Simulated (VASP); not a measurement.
# Ba2NiTeO6 with PBEsol + U: from relaxation to properties, part 3 of 5

Wanted: the relaxed cell of Ba2NiTeO6 and its properties. The start is a cell from a database of measured crystal structures.

VASP 6.6.1; PBEsol, DFT+U (Ni d 4 eV), spin-polarised from an antiferromagnetic start; plane waves and PAW (Ba_sv, Ni, Te, O).

Still holding for the runs below: The magnetic state follows from one typed start and may not be the lowest.

So far, gap on the k-mesh (eV): step 2 (full relaxation (PBEsol + U)) 2.58. The relaxed cell has a = 5.789, c = 28.511 Å (conventional setting).

**3. Single point with fields (PBEsol + U)**

A single point on the relaxed cell gives a clean self-consistent state, with density, ELF and potential written out.

Input file INCAR:

```
SYSTEM = Ba2NiTeO6
PREC = Accurate
ENCUT = 520
EDIFF = 1E-06
NELM = 100
ISMEAR = 0
SIGMA = 0.05
LREAL = .FALSE.
ALGO = Normal
GGA = PS
NBANDS = 102
ISPIN = 2
MAGMOM = 0 0 0 0 1 -1 0 0 0 0 0 0 0 0 0 0 0 0 0 0
LDAU = .TRUE.
LDAUTYPE = 2
LDAUL = -1 2 -1 -1
LDAUU = 0 4 0 0
LDAUJ = 0 0 0 0
LDAUPRINT = 1
LASPH = .TRUE.
LMAXMIX = 4
LORBIT = 11
LWAVE = .FALSE.
LCHARG = .TRUE.
ISIF = 2
LELF = .TRUE.
LVHAR = .TRUE.
```

Input file POSCAR:

```
Ba2NiTeO6
1.0
   -2.8944305728      5.0133008111      0.0000000000
    2.8944305728      5.0133008111      0.0000000000
   -2.8944305728     -1.6711002703     -9.5038169931
Ba Ni Te O
4 2 2 12
Direct
    0.2848420372      0.4303159256      0.1454738884
    0.7151579628      0.5696840744      0.8545261116
    0.1256105459      0.7487789083      0.6231683624
    0.8743894541      0.2512210917      0.3768316376
    0.4067849640      0.1864300719      0.7796451079
    0.5932150360      0.8135699281      0.2203548921
    0.5000000000      0.0000000000      0.5000000000
    0.0000000000      0.0000000000      0.0000000000
    0.1514503307      0.2365863411      0.6246230129
    0.6119633282      0.2365863411      0.6246230129
    0.6119633282      0.7760733436      0.6246230129
    0.8485496693      0.7634136589      0.3753769871
    0.3880366718      0.2239266564      0.3753769871
    0.3880366718      0.7634136589      0.3753769871
    0.2751979525      0.9218708170      0.1189395865
    0.8029312305      0.9218708170      0.1189395865
    0.8029312305      0.3941375390      0.1189395865
    0.7248020475      0.0781291830      0.8810604135
    0.1970687695      0.6058624610      0.8810604135
    0.1970687695      0.0781291830      0.8810604135
```

Input file KPOINTS:

```
Automatic mesh
0
Gamma
6 6 6
0 0 0
```

The projector-augmented-wave data sets are Ba_sv, Ni, Te and O (PBE family, release 64).

Run with:

```sh
mpirun -np 8 vasp_std
```

Output:

```text
[banner, memory and clock lines left out]
running    8 mpi-ranks, on    1 nodes
 distrk:  each k-point on    8 cores,    1 groups
 distr:  one band on    1 cores,    8 groups

 POSCAR found type information on POSCAR BaNiTeO
 POSCAR found :  4 types and      20 ions
 [... a notice as in an earlier step ...]

 [... a notice as in an earlier step ...]

 [... a notice as in an earlier step ...]

 LDA part: xc-table for (Slater+PW92), standard interpolation
|                                                                             |
|           W    W    AA    RRRRR   N    N  II  N    N   GGGG   !!!           |
|           W    W   A  A   R    R  NN   N  II  NN   N  G    G  !!!           |
|           W    W  A    A  R    R  N N  N  II  N N  N  G       !!!           |
|           W WW W  AAAAAA  RRRRR   N  N N  II  N  N N  G  GGG   !            |
|           WW  WW  A    A  R   R   N   NN  II  N   NN  G    G                |
|           W    W  A    A  R    R  N    N  II  N    N   GGGG   !!!           |
|                                                                             |
|     The number of bands has been changed from the values supplied in        |
|     The orbitals not found in the WAVECAR file will be initialized with     |
|     random numbers, which is usually adequate. For correlated               |
|     calculations, however, you should redo the groundstate calculation.     |
|     I found NBANDS = 102. Now, NBANDS = 104.                                |
|                                                                             |

 POSCAR, INCAR and KPOINTS ok, starting setup
 FFT: planning ... GRIDC
 FFT: planning ... GRID_SOFT
 FFT: planning ... GRID
 WAVECAR not read
 entering main loop
       N       E                     dE             d eps       ncg     rms          rms(c)
DAV:   1     0.142167097079E+04    0.14217E+04   -0.65288E+04 13312   0.139E+03
DAV:   2     0.447546580580E+02   -0.13769E+04   -0.12446E+04 14712   0.367E+02
DAV:   3    -0.132185373754E+03   -0.17694E+03   -0.16954E+03 15048   0.143E+02
DAV:   4    -0.141604570419E+03   -0.94192E+01   -0.92569E+01 17296   0.316E+01
DAV:   5    -0.142034799160E+03   -0.43023E+00   -0.42867E+00 20104   0.675E+00    0.517E+01
DAV:   6    -0.128166054505E+03    0.13869E+02   -0.11453E+02 19960   0.668E+01    0.430E+01
DAV:   7    -0.124775579413E+03    0.33905E+01   -0.30674E+01 18632   0.653E+01    0.174E+01
DAV:   8    -0.125837096084E+03   -0.10615E+01   -0.66532E+00 18544   0.105E+01    0.928E+00
DAV:   9    -0.125655204023E+03    0.18189E+00   -0.78497E-01 19096   0.153E+01    0.549E+00
DAV:  10    -0.125725934108E+03   -0.70730E-01   -0.41983E-01 19208   0.470E+00    0.285E+00
DAV:  11    -0.125715595623E+03    0.10338E-01   -0.20337E-01 17728   0.579E+00    0.585E-01
DAV:  12    -0.125718002337E+03   -0.24067E-02   -0.17207E-02 18592   0.646E-01    0.314E-01
DAV:  13    -0.125718121031E+03   -0.11869E-03   -0.24314E-03 19296   0.350E-01    0.155E-01
DAV:  14    -0.125718218939E+03   -0.97908E-04   -0.51757E-04 19480   0.366E-01    0.517E-02
DAV:  15    -0.125718244125E+03   -0.25186E-04   -0.30693E-04 15840   0.813E-02    0.277E-02
DAV:  16    -0.125718245197E+03   -0.10723E-05   -0.28883E-05 17688   0.196E-02    0.179E-02
DAV:  17    -0.125718245485E+03   -0.28751E-06   -0.13752E-06 11824   0.705E-03
   1 F= -.12571825E+03 E0= -.12571825E+03  d E =-.244364E-17  mag=    -0.0000
```

Wall time 3.8 min (8 MPI ranks of AMD EPYC 9R45, shared host); peak memory 3.2 GiB; 30 min of CPU time.

Parts of OUTCAR (step 3):

```text
  LATTYP: Found a trigonal (rhomboedric) cell.
 ALAT       =    10.0743655826
 COS(alpha) =     0.8349099664

The static configuration has the point symmetry D_3d.

 Found     32 irreducible k-points:

   k-points           NKPTS =     32   k-points in BZ     NKDIM =     32   number of bands    NBANDS=    104

   ENCUT  =  520.0 eV  38.22 Ry    6.18 a.u.  10.76 10.76 18.73*2*pi/ulx,y,z

   NELECT =     144.0000    total number of electrons

atom =   5  type =  2  l = 2

 onsite density matrix

spin component  1

  0.9891 -0.0000 -0.0000 -0.0189 -0.0000
 -0.0000  1.0063 -0.0000 -0.0000 -0.0189
 -0.0000 -0.0000  0.9755 -0.0000  0.0000
 -0.0189 -0.0000 -0.0000  1.0063  0.0000
 -0.0000 -0.0189  0.0000  0.0000  0.9891

spin component  2

  0.7109 -0.0000 -0.0000  0.3698  0.0000
 -0.0000  0.4540 -0.0000 -0.0000  0.3698
 -0.0000 -0.0000  0.9710 -0.0000  0.0000
  0.3698 -0.0000 -0.0000  0.4540  0.0000
  0.0000  0.3698  0.0000  0.0000  0.7109

 occupancies and eigenvectors

  o =  0.1910  v =  0.0000  0.0000  0.0000  0.0000  0.0000  0.0000 -0.8149 -0.0000 -0.0000  0.5796      0.0000  0.0000  0.0000  0.0000  0.0000  0.0000  0.0000  0.0000  0.0000  0.0000
  o =  0.1910  v =  0.0000  0.0000  0.0000  0.0000  0.0000  0.5796  0.0000  0.0000 -0.8149 -0.0000      0.0000  0.0000  0.0000  0.0000  0.0000  0.0000  0.0000  0.0000  0.0000  0.0000
  o =  0.9710  v =  0.0000  0.0000  0.0000  0.0000  0.0000  0.0000  0.0000 -1.0000 -0.0000  0.0000      0.0000  0.0000  0.0000  0.0000  0.0000  0.0000  0.0000  0.0000  0.0000  0.0000
  o =  0.9739  v =  0.0000  0.0000  0.0000  0.0000  0.0000 -0.8149  0.0000  0.0000 -0.5796 -0.0000      0.0000  0.0000  0.0000  0.0000  0.0000  0.0000  0.0000  0.0000  0.0000  0.0000
  o =  0.9739  v =  0.0000  0.0000  0.0000  0.0000  0.0000  0.0000  0.5796  0.0000 -0.0000  0.8149      0.0000  0.0000  0.0000  0.0000  0.0000  0.0000  0.0000  0.0000  0.0000  0.0000
  o =  0.9755  v =  0.0000  0.0000 -1.0000  0.0000  0.0000  0.0000  0.0000  0.0000  0.0000  0.0000      0.0000  0.0000  0.0000  0.0000  0.0000  0.0000  0.0000  0.0000  0.0000  0.0000
  o =  0.9770  v = -0.8410  0.0000 -0.0000 -0.5411 -0.0000  0.0000  0.0000  0.0000  0.0000  0.0000      0.0000  0.0000  0.0000  0.0000  0.0000  0.0000  0.0000  0.0000  0.0000  0.0000
  o =  0.9770  v =  0.0000 -0.5411 -0.0000  0.0000 -0.8410  0.0000  0.0000  0.0000  0.0000  0.0000      0.0000  0.0000  0.0000  0.0000  0.0000  0.0000  0.0000  0.0000  0.0000  0.0000
  o =  1.0185  v =  0.0000 -0.8410  0.0000 -0.0000  0.5411  0.0000  0.0000  0.0000  0.0000  0.0000      0.0000  0.0000  0.0000  0.0000  0.0000  0.0000  0.0000  0.0000  0.0000  0.0000
  o =  1.0185  v =  0.5411  0.0000 -0.0000 -0.8410 -0.0000  0.0000  0.0000  0.0000  0.0000  0.0000      0.0000  0.0000  0.0000  0.0000  0.0000  0.0000  0.0000  0.0000  0.0000  0.0000

atom =   6  type =  2  l = 2

 onsite density matrix

spin component  1

spin component  2

  0.9891 -0.0000 -0.0000 -0.0189 -0.0000
 -0.0000  1.0063 -0.0000 -0.0000 -0.0189
 -0.0000 -0.0000  0.9755  0.0000  0.0000
 -0.0189 -0.0000  0.0000  1.0063  0.0000
 -0.0000 -0.0189  0.0000  0.0000  0.9891

 occupancies and eigenvectors

  o =  0.1910  v =  0.0000 -0.8149 -0.0000 -0.0000  0.5796  0.0000  0.0000  0.0000  0.0000  0.0000      0.0000  0.0000  0.0000  0.0000  0.0000  0.0000  0.0000  0.0000  0.0000  0.0000
  o =  0.1910  v =  0.5796  0.0000  0.0000 -0.8149 -0.0000  0.0000  0.0000  0.0000  0.0000  0.0000      0.0000  0.0000  0.0000  0.0000  0.0000  0.0000  0.0000  0.0000  0.0000  0.0000
  o =  0.9710  v =  0.0000  0.0000 -1.0000 -0.0000  0.0000  0.0000  0.0000  0.0000  0.0000  0.0000      0.0000  0.0000  0.0000  0.0000  0.0000  0.0000  0.0000  0.0000  0.0000  0.0000
  o =  0.9739  v = -0.8149  0.0000  0.0000 -0.5796 -0.0000  0.0000  0.0000  0.0000  0.0000  0.0000      0.0000  0.0000  0.0000  0.0000  0.0000  0.0000  0.0000  0.0000  0.0000  0.0000
  o =  0.9739  v =  0.0000  0.5796  0.0000 -0.0000  0.8149  0.0000  0.0000  0.0000  0.0000  0.0000      0.0000  0.0000  0.0000  0.0000  0.0000  0.0000  0.0000  0.0000  0.0000  0.0000
  o =  0.9755  v =  0.0000  0.0000  0.0000  0.0000  0.0000  0.0000  0.0000 -1.0000  0.0000  0.0000      0.0000  0.0000  0.0000  0.0000  0.0000  0.0000  0.0000  0.0000  0.0000  0.0000
  o =  0.9770  v =  0.0000  0.0000  0.0000  0.0000  0.0000 -0.8410  0.0000 -0.0000 -0.5411 -0.0000      0.0000  0.0000  0.0000  0.0000  0.0000  0.0000  0.0000  0.0000  0.0000  0.0000
  o =  0.9770  v =  0.0000  0.0000  0.0000  0.0000  0.0000  0.0000 -0.5411 -0.0000  0.0000 -0.8410      0.0000  0.0000  0.0000  0.0000  0.0000  0.0000  0.0000  0.0000  0.0000  0.0000
  o =  1.0185  v =  0.0000  0.0000  0.0000  0.0000  0.0000  0.0000 -0.8410  0.0000 -0.0000  0.5411      0.0000  0.0000  0.0000  0.0000  0.0000  0.0000  0.0000  0.0000  0.0000  0.0000
  o =  1.0185  v =  0.0000  0.0000  0.0000  0.0000  0.0000  0.5411  0.0000 -0.0000 -0.8410 -0.0000      0.0000  0.0000  0.0000  0.0000  0.0000  0.0000  0.0000  0.0000  0.0000  0.0000

 E-fermi :   3.9678

 spin component 1
 k-point     1 :       0.0000    0.0000    0.0000
  band No.  band energies     occupation
    ...
     68       3.4397      1.00000
     69       3.4397      1.00000
     70       3.6186      1.00000
     71       3.6317      1.00000
     72       3.6317      1.00000
     73       6.2992      0.00000
     74       7.0355      0.00000
     75       7.0355      0.00000
     76       7.3735      0.00000
     77       8.9729      0.00000
    ...

 k-point     2 :       0.1667    0.0000    0.0000
  band No.  band energies     occupation
    ...
     68       3.4037      1.00000
     69       3.4513      1.00000
     70       3.4670      1.00000
     71       3.5555      1.00000
     72       3.6422      1.00000
     73       6.4144      0.00000
     74       7.0448      0.00000
     75       7.1001      0.00000
     76       7.5802      0.00000
     77       9.1292      0.00000
    ...

 k-point     3 :       0.3333    0.0000    0.0000
  band No.  band energies     occupation
    ...
     68       3.2442      1.00000
     69       3.4573      1.00000
     70       3.4892      1.00000
     71       3.5682      1.00000
     72       3.6470      1.00000
     73       6.3407      0.00000
     74       7.0563      0.00000
     75       7.4826      0.00000
     76       7.9803      0.00000
     77       9.6393      0.00000
    ...

 k-point     4 :       0.5000    0.0000    0.0000
  band No.  band energies     occupation
    ...
     68       3.2029      1.00000
     69       3.4540      1.00000
     70       3.5120      1.00000
     71       3.5868      1.00000
     72       3.6538      1.00000
     73       6.2844      0.00000
     74       7.0596      0.00000
     75       7.6259      0.00000
     76       8.2476      0.00000
     77      10.0278      0.00000
    ...

  Total        0.0052260      0.0052260      0.1251636      0.0000000     -0.0000000      0.0000000
  in kB        0.0303575      0.0303575      0.7270658      0.0000000     -0.0000000      0.0000000
  external PRESSURE =       0.2625936 kB  Pullay stress =       0.0000000 kB

  energy-cutoff  :      520.00
  volume of cell :      275.81
      direct lattice vectors                 reciprocal lattice vectors
    -2.894430573  5.013300811  0.000000000    -0.172745550  0.099734690  0.035073627
     2.894430573  5.013300811  0.000000000     0.172745550  0.099734690 -0.070147254
    -2.894430573 -1.671100270 -9.503816993     0.000000000  0.000000000 -0.105220881

 POSITION                                       TOTAL-FORCE (eV/Angst)
 -----------------------------------------------------------------------------------
     -0.00000      3.34220     -1.38256        -0.000000     -0.000000      0.004843
     -2.89443      5.01330     -8.12126         0.000000      0.000000     -0.004843
     -0.00000      3.34220     -5.92248        -0.000000     -0.000000      0.007983
     -2.89443      5.01330     -3.58134         0.000000      0.000000     -0.007983
     -2.89443      1.67110     -7.40960         0.000000     -0.000000      0.003002
      0.00000      6.68440     -2.09421         0.000000      0.000000     -0.003002
     -2.89443      1.67110     -4.75191         0.000000      0.000000      0.000000
      0.00000      0.00000      0.00000         0.000000      0.000000      0.000000
     -1.56151      0.90154     -5.93630        -0.005728      0.003307      0.002886
     -2.89443      3.21023     -5.93630         0.000000     -0.006614      0.002886
     -1.33292      5.91484     -5.93630         0.005728      0.003307      0.002886
     -1.33292      7.45396     -3.56751         0.005728     -0.003307     -0.002886
     -1.56151      2.44066     -3.56751        -0.005728     -0.003307     -0.002886
      0.00000      5.14527     -3.56751        -0.000000      0.006614     -0.002886
      1.52749      5.80251     -1.13038        -0.007360      0.004249      0.004243
     -0.00000      8.44819     -1.13038         0.000000     -0.008499      0.004243
     -1.52749      5.80251     -1.13038         0.007360      0.004249      0.004243
     -4.42192      2.55300     -8.37344         0.007360     -0.004249     -0.004243
     -1.36694      2.55300     -8.37344        -0.007360     -0.004249     -0.004243
     -2.89443     -0.09269     -8.37344        -0.000000      0.008499     -0.004243
 -----------------------------------------------------------------------------------
    total drift:                                0.000000     -0.000000     -0.000000

  FREE ENERGIE OF THE ION-ELECTRON SYSTEM (eV)
  ---------------------------------------------------
  free  energy   TOTEN  =      -125.7182454849 eV

  energy  without entropy=     -125.7182454849  energy(sigma->0) =     -125.71824548

 total charge
# of ion       s       p       d       tot
------------------------------------------
    1        1.994   5.620   0.257   7.871
    2        1.994   5.620   0.257   7.871
    3        1.997   5.622   0.272   7.891
    4        1.997   5.622   0.272   7.891
    5        0.347   0.447   8.240   9.033
    6        0.347   0.447   8.240   9.033
    7        1.213   1.629   0.545   3.387
    8        1.201   1.563   0.520   3.284
    9        1.570   3.431   0.000   5.001
   10        1.570   3.431   0.000   5.001
   11        1.570   3.431   0.000   5.001
   12        1.570   3.431   0.000   5.001
   13        1.570   3.431   0.000   5.001
   14        1.570   3.431   0.000   5.001
   15        1.558   3.460   0.000   5.018
   16        1.558   3.460   0.000   5.018
   17        1.558   3.460   0.000   5.018
   18        1.558   3.460   0.000   5.018
   19        1.558   3.460   0.000   5.018
   20        1.558   3.460   0.000   5.018
--------------------------------------------------
tot         29.857  67.919  18.602 116.378

[... 3 parts as in an earlier step ...]

[... 6 further parts left out ...]
```

With spin, VASP writes an ELF for each channel.

Numbers from this step:

- SCF cycles: 17
- bands: 104
- free energy (TOTEN): -125.7182 eV
- Fermi energy: 3.968 eV
- pressure: 0.02626 GPa
- gap on the k-mesh: 2.581 eV

Valence electrons inside each PAW sphere by angular momentum. Sphere charges, by row:

```tsv
atom	s (e)	p (e)	d (e)	tot (e)
Ba1	1.994	5.62	0.257	7.871
Ba2	1.994	5.62	0.257	7.871
Ba3	1.997	5.622	0.272	7.891
Ba4	1.997	5.622	0.272	7.891
Ni5	0.347	0.447	8.24	9.033
Ni6	0.347	0.447	8.24	9.033
Te7	1.213	1.629	0.545	3.387
Te8	1.201	1.563	0.52	3.284
O9	1.57	3.431	0	5.001
O10	1.57	3.431	0	5.001
O11	1.57	3.431	0	5.001
O12	1.57	3.431	0	5.001
O13	1.57	3.431	0	5.001
O14	1.57	3.431	0	5.001
O15	1.558	3.46	0	5.018
O16	1.558	3.46	0	5.018
O17	1.558	3.46	0	5.018
O18	1.558	3.46	0	5.018
O19	1.558	3.46	0	5.018
O20	1.558	3.46	0	5.018
```

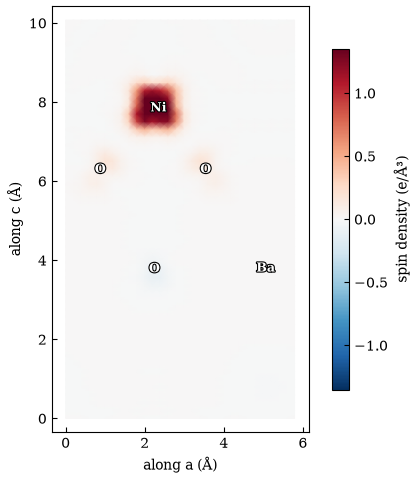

Spin density in the ac plane at fractional y = 0.224, with atoms of Ba and Ni and O within 0.2 Å of it.

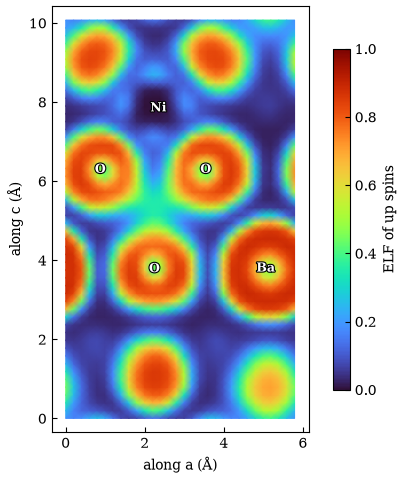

ELF of up spins in the ac plane at fractional y = 0.224, with atoms of Ba and Ni and O within 0.2 Å of it. It is the smooth field of the valence electrons, not physical close to the nuclei.

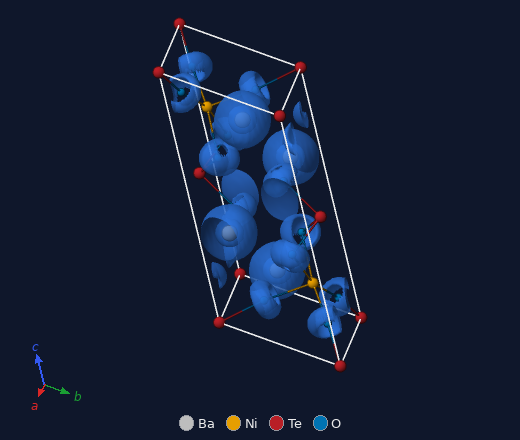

Surface of ELF of up spins = 0.82. Bonds to atoms that aren't drawn are left out.

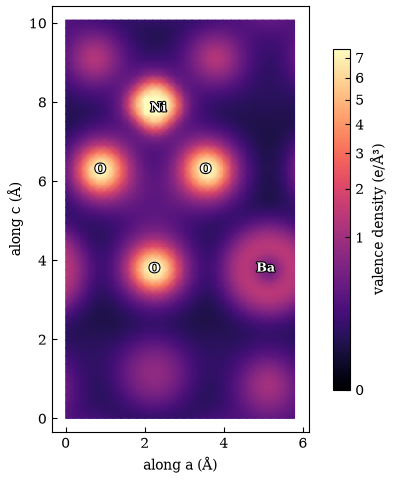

Valence density in the ac plane at fractional y = 0.224, with atoms of Ba and Ni and O within 0.2 Å of it. It is the smooth field of the valence electrons, not physical close to the nuclei. The colour scale is stretched toward low values.

In this run the pressure is 0.03 GPa, small enough to go on.

(Continued in part 4 of 5.)

[Lines on the potential files, build, host, timing and source positions are cut from VASP's logs without a mark.]

[Logs are printed without paths, hosts, clocks, repeated set-up lines and the standing remarks that a program may print on its own settings, such as how far it seeks lower states.]

[Hosts, paths, dates, database ids (printed as entryN), source tags and the programs' standing remarks are cut or masked in the printed files.]

[A measured line is paired with the nearest computed mode of its activity, which favours agreement.]

[In band tables of VASP the shares of atoms and orbitals are scaled to a sum of 1 inside the atoms' spheres.]
